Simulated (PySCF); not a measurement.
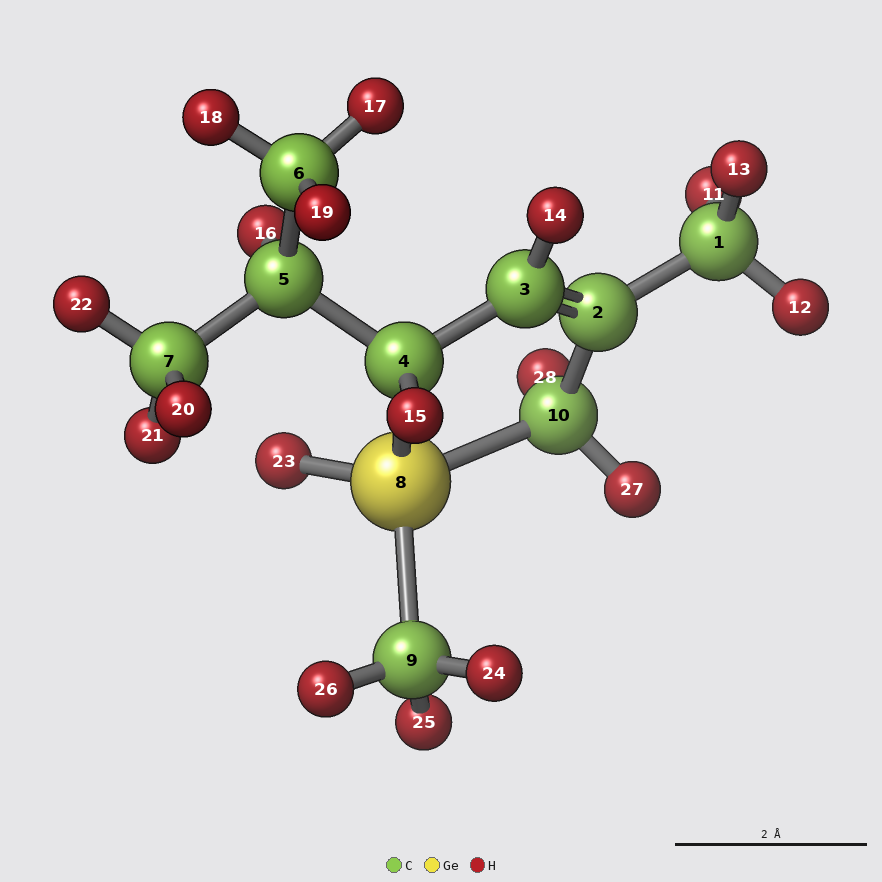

The atoms are numbered. The computed structure is the end point of a PBE0-D3(BJ)/def2-SVP optimisation. No frequency run is at hand to confirm it as a minimum.

Give the bond lengths. Leave out bonds to hydrogen.

```
   bond  length (Å)
  C1–C2       1.497
  C2–C3       1.346
 C2–C10       1.510
  C3–C4       1.505
  C4–C5       1.541
 C4–Ge8       1.982
  C5–C6       1.527
  C5–C7       1.525
 Ge8–C9       1.952
Ge8–C10       1.967
```

Time and hardware: the PBE0-D3(BJ)/def2-SVP geometry optimisation behind this (28 atoms in its input) needed 20 min on one thread of AMD EPYC, with a peak memory of 1.1 GiB. The host was shared with other jobs.
